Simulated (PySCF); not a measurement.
C₄H₂O₃, SMILES `O=C1C=CC(=O)O1`.

Computed with PySCF, CAM-B3LYP/6-311G**, geometry: GFN2-xTB. No frequency check shows the geometry to be a minimum.

Geometry (Å), atoms numbered from 1:

```
O1       2.2291    0.6016    0.0000
C2       1.1237    0.1642    0.0000
C3       0.6646   -1.2550    0.0000
C4      -0.6646   -1.2550    0.0000
C5      -1.1237    0.1642    0.0000
O6      -2.2291    0.6016    0.0000
O7      -0.0000    0.9516    0.0000
H8       1.3575   -2.0745    0.0000
H9      -1.3575   -2.0745    0.0000
```

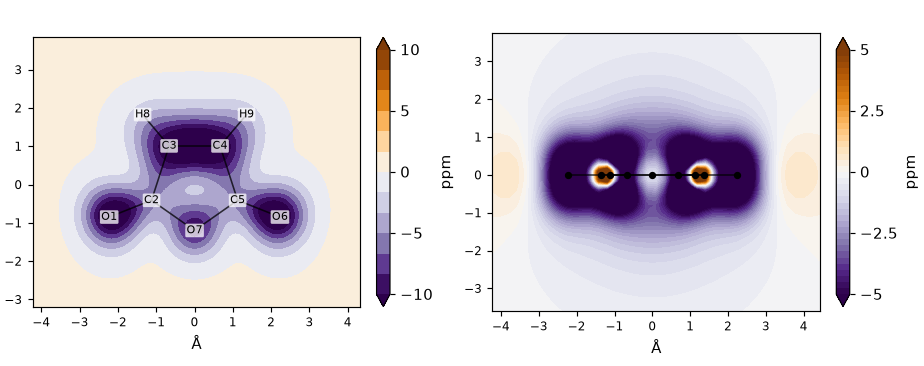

Isotropic NICS 1.0 Å above the plane of the 5-membered ring C2/C3/C4/C5/O7 (left) and isotropic NICS in a plane perpendicular to the same ring (right); GIAO shieldings; atoms are projected onto the map; negative values mean shielding.

Question: Is the ring aromatic by this magnetic criterion?

Answer: It is neither clearly diatropic nor paratropic (non-aromatic): NICS(0) = −0.6, NICS(1) = −3.4, NICS(1)zz = −3.3 ppm.

Question: What absolute proton shieldings does the same calculation give?

Answer: 25.4 ppm for all of them.

Cost of the run: 2.4 min on 1 thread of Arm Neoverse N1, on a shared host, peak memory 0.91 GiB.
